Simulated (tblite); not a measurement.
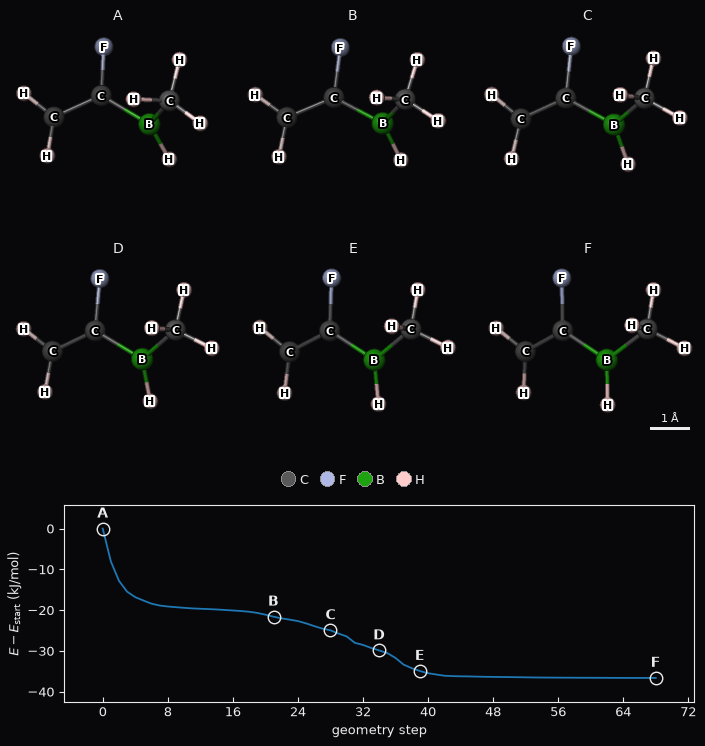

Frames of a relaxation of C₃H₆BF, marked on the history of the run. A ball-and-stick model, seen at a tilt.

Theory: GFN2-xTB geometry optimisation, gas phase in tblite 0.8.0. 

**What happens along the run?**

Over 68 geometry steps the energy falls by 36.6 kJ/mol. An H atom moves most after the best rigid fit: 1.24 Å. By element the largest moves are H 1.24 Å, F 0.98 Å, B 0.54 Å, C 0.45 Å. Among the contacts that change: C–H 1.126 → 1.092 Å, B–C 1.598 → 1.565 Å, C–H 1.107 → 1.088 Å, C–H 1.092 → 1.074 Å. Bond angles that change, for instance: H–C–H 113.1° → 106.3°, C–C–H 115.5° → 122.1°, C–B–C 113.4° → 120.0°. Groups turn about B–C by about 70°, B–C by about 35°. Cost: 0.38 s on 1 thread of Arm Neoverse N1 (shared host). From step 0 to 21: an H atom moves most (0.28 Å), energy −21.6 kJ/mol. From step 21 to 28: the F atom moves most (0.30 Å), energy −3.34 kJ/mol. From step 28 to 34: an H atom moves most (0.27 Å), energy −4.94 kJ/mol. From step 34 to 39: an H atom moves most (0.30 Å), energy −5.04 kJ/mol. From step 39 to 68: an H atom moves most (0.24 Å), energy −1.70 kJ/mol.

| step | E − E(0), kJ/mol |
| --- | --- |
| 0 | 0.00 |
| 1 | -8.04 |
| 2 | -12.81 |
| 3 | -15.46 |
| 4 | -16.80 |
| 5 | -17.62 |
| 6 | -18.40 |
| 7 | -18.85 |
| 8 | -19.09 |
| 9 | -19.25 |
| 10 | -19.41 |
| 13 | -19.72 |
| 16 | -20.06 |
| 19 | -20.66 |
| 22 | -22.00 |
| 25 | -23.23 |
| 28 | -24.93 |
| 31 | -27.99 |
| 34 | -29.87 |
| 37 | -33.34 |
| 41 | -35.76 |
| 44 | -36.20 |
| 47 | -36.32 |
| 50 | -36.40 |
| 53 | -36.48 |
| 56 | -36.53 |
| 59 | -36.56 |
| 62 | -36.58 |
| 65 | -36.60 |
| 68 | -36.60 |
